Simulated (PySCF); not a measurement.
C$_{5}$H$_{7}$N$_{3}$

```yaml
atoms:
  - { symbol: C, position_ang: [2.5441, -0.8286, 0.4722] }
  - { symbol: C, position_ang: [1.5917, -0.0643, 1.1072] }
  - { symbol: N, position_ang: [0.5215, -0.1189, 0.2827] }
  - { symbol: C, position_ang: [-0.7454, 0.4972, 0.4504] }
  - { symbol: C, position_ang: [-1.4627, 0.9954, -0.7706] }
  - { symbol: C, position_ang: [-1.9610, -0.2219, -0.0578] }
  - { symbol: N, position_ang: [0.8093, -0.8658, -0.7776] }
  - { symbol: N, position_ang: [2.0109, -1.2916, -0.6717] }
  - { symbol: H, position_ang: [3.5458, -1.0629, 0.7651] }
  - { symbol: H, position_ang: [1.5944, 0.4797, 2.0277] }
  - { symbol: H, position_ang: [-0.8059, 1.0603, 1.3732] }
  - { symbol: H, position_ang: [-0.9642, 0.8464, -1.7154] }
  - { symbol: H, position_ang: [-2.0203, 1.9158, -0.6934] }
  - { symbol: H, position_ang: [-2.8681, -0.1561, 0.5224] }
  - { symbol: H, position_ang: [-1.7944, -1.1768, -0.5307] }
```

Geometry: GFN2-xTB.

The calculation used PBE0/pcSseg-1, SCF density, gas phase, non-relativistic in PySCF.

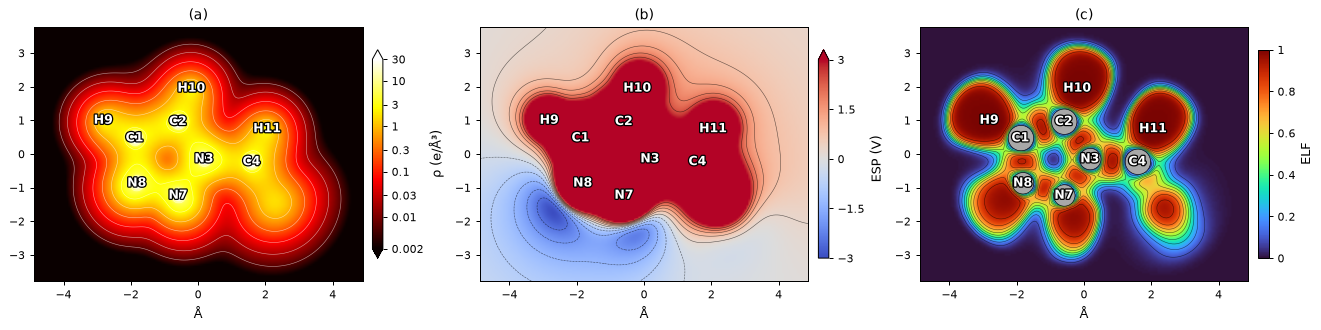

Figure 1. (a) electron density; (b) molecular electrostatic potential; (c) ELF on the plane of atoms N3, C2 and H10. Grey discs cover the atomic cores in the ELF map.

Q: What does the map show?

A: Atoms in the plane: C, N and H.
N–N (1.28 Å): the density is about 2.9 e/Å³ at the midpoint; the ELF peaks at about 0.90 between the atoms: a covalent bond.
C–N (1.34 Å): ρ at the midpoint is about 2.4 e/Å³; the ELF peaks at about 0.90 between the atoms: localised, covalent bonding.
C–C (1.38 Å): the density is about 2.1 e/Å³ at the midpoint; the ELF peaks at about 0.95 between the atoms (a covalent bond).
C–H (1.07 Å): ρ is about 2.1 e/Å³ halfway; the ELF climbs to about 1 towards the hydrogen, as it does in any bond to H; an ordinary covalent bond to hydrogen.
N–N (1.33 Å): the density is about 2.6 e/Å³ at the midpoint; the ELF peaks at about 0.90 between the atoms: a covalent bond.
The ELF also peaks beside N7 and N8, away from the bonds: lone-pair regions.
In this plane, outside the dense part of the molecule, the potential is most negative (−3.0 V) near N8.

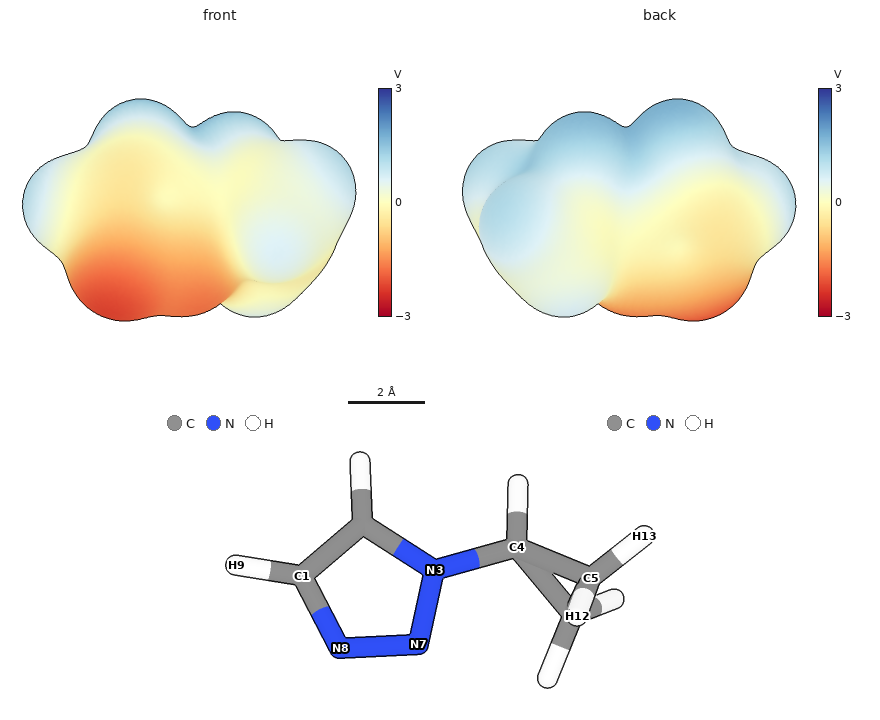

Figure 2. The electrostatic potential painted on the density surface at 0.002 e/bohr³, seen from the front and from behind; the colour scale runs from red (negative) to blue (positive). The bare structure is drawn below in the same view.

Q: Describe the electrostatic potential map.

A: The most negative region (about −2.2 V) lies over N8, the most positive (about +1.6 V) over H10 and H11. N8 is a likely acceptor of a hydrogen bond.

Time and hardware: the PBE0/pcSseg-1 NMR shielding run behind this (15 atoms in its input) took 26 s of wall time on one thread of Arm Neoverse V2, with a peak memory of 0.76 GiB. The host was shared with other jobs.
